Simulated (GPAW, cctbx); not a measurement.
# What bonds do to a routine refinement of HfRu

HfRu (space group Pm3̄m, No. 221); a = 3.250 Å. X-ray intensities were simulated from a PBE density from GPAW (a 450 eV cutoff and 7 × 7 × 7 k-points), with known thermal motion and noise (60,000 counts for the strongest reflection, and 0.5 % on top), and then refined in cctbx with spherical atoms, as is usual. The goodness of fit tells how far the misfit exceeds the noise, for three ranges of the data; d is the spacing of the reflecting planes.

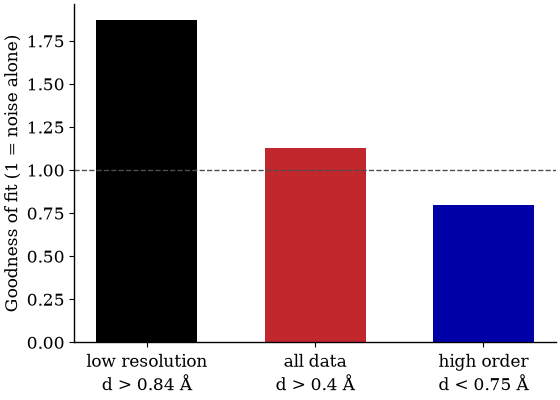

With the low-resolution data alone the goodness of fit is 1.9, with the high-order data 0.8. The shared and shifted outer electrons show at low angles; at high angles the cores do nearly all of the scattering, and they stay spherical. In all three fits the displacement parameters stay within 5 % or three standard uncertainties of the true ones.

| data | unique reflections | goodness of fit | R1 (%) |
| --- | --- | --- | --- |
| low resolution | 14 | 1.87 | 0.25 |
| all data | 85 | 1.13 | 0.19 |
| high order | 66 | 0.80 | 0.14 |

The run says nothing on whether this crystal structure is the stable one.

Measured cost of the runs behind these results (HfRu), on shared hosts:

| program | run | level | atoms | k-mesh | cutoff | hardware | runs | wall time |
| --- | --- | --- | --- | --- | --- | --- | --- | --- |
| GPAW | SCF and density | PBE | 2 | 7×7×7 | 450 eV | 4 MPI ranks of Arm Neoverse V2 | 1 | 4.9 s |
| cctbx | simulated reflections | – | – | – | – | 1 thread of Arm Neoverse V2 | 1 | 0.24 s |
| cctbx | refinement | – | – | – | – | 1 thread of Arm Neoverse V2 | 3 | 0.34 to 0.39 s each |

Each time is that of one step. Some steps read the files of earlier runs, which need not all be listed here.
